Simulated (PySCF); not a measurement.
```yaml
atoms:
  - { symbol: C, position_ang: [3.3370, -0.0240, -0.1384] }
  - { symbol: C, position_ang: [1.9485, -0.2139, -0.4968] }
  - { symbol: C, position_ang: [0.7805, -0.3808, -0.7417] }
  - { symbol: P, position_ang: [-0.8834, -0.5945, -1.2984] }
  - { symbol: C, position_ang: [-1.2528, -2.1535, -0.3558] }
  - { symbol: C, position_ang: [-1.6880, 0.6060, -0.1098] }
  - { symbol: C, position_ang: [-1.3708, 2.0476, -0.4802] }
  - { symbol: H, position_ang: [3.4791, -0.1857, 0.9307] }
  - { symbol: H, position_ang: [3.6486, 0.9908, -0.3874] }
  - { symbol: H, position_ang: [3.9612, -0.7283, -0.6888] }
  - { symbol: H, position_ang: [-0.9737, -2.0578, 0.6927] }
  - { symbol: H, position_ang: [-2.3168, -2.3738, -0.4320] }
  - { symbol: H, position_ang: [-0.6956, -2.9755, -0.8018] }
  - { symbol: H, position_ang: [-2.7680, 0.4350, -0.1556] }
  - { symbol: H, position_ang: [-1.3500, 0.3917, 0.9084] }
  - { symbol: H, position_ang: [-1.8398, 2.7365, 0.2205] }
  - { symbol: H, position_ang: [-1.7300, 2.2743, -1.4822] }
  - { symbol: H, position_ang: [-0.2949, 2.2122, -0.4597] }
```

Geometry: GFN2-xTB.

Level of theory: wB97X-D/def2-SVPD, SCF density, gas phase (PySCF 2.14.0).

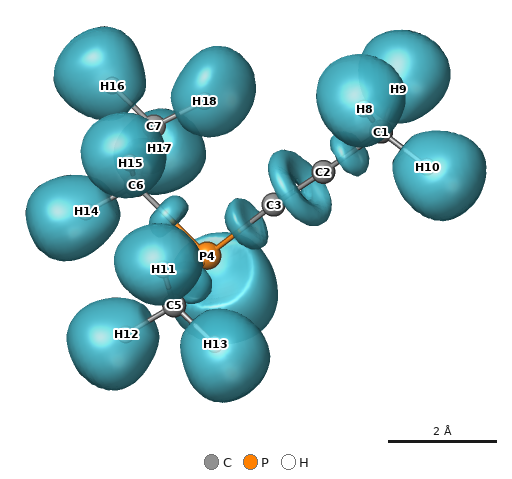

C6H11P (SMILES CC#CP(C)CC). Isosurface of the ELF at 0.85 (cyan), seen at a tilt. Only the valence region is drawn (cores and ρ < 0.01 e/Å³ removed).

> Where are the electrons localised?

At this value the surface marks out three regions between bonded C–C atoms (shared pairs), three regions between bonded C–P atoms (shared pairs), eleven regions around hydrogen nuclei and one lobe on P, pointing away from the bonds (lone pairs).

Values along some short contacts:
C–C (1.21 Å): the ELF peaks at about 0.85 between the atoms: a multiple bond. C–P (1.77 Å): the ELF peaks at about 0.95 between the atoms (localised, covalent bonding).

Cost: the TDDFT wB97X-D/def2-SVPD run behind this (18 atoms in its input) needed 2.1 min on one thread (processor not recorded).
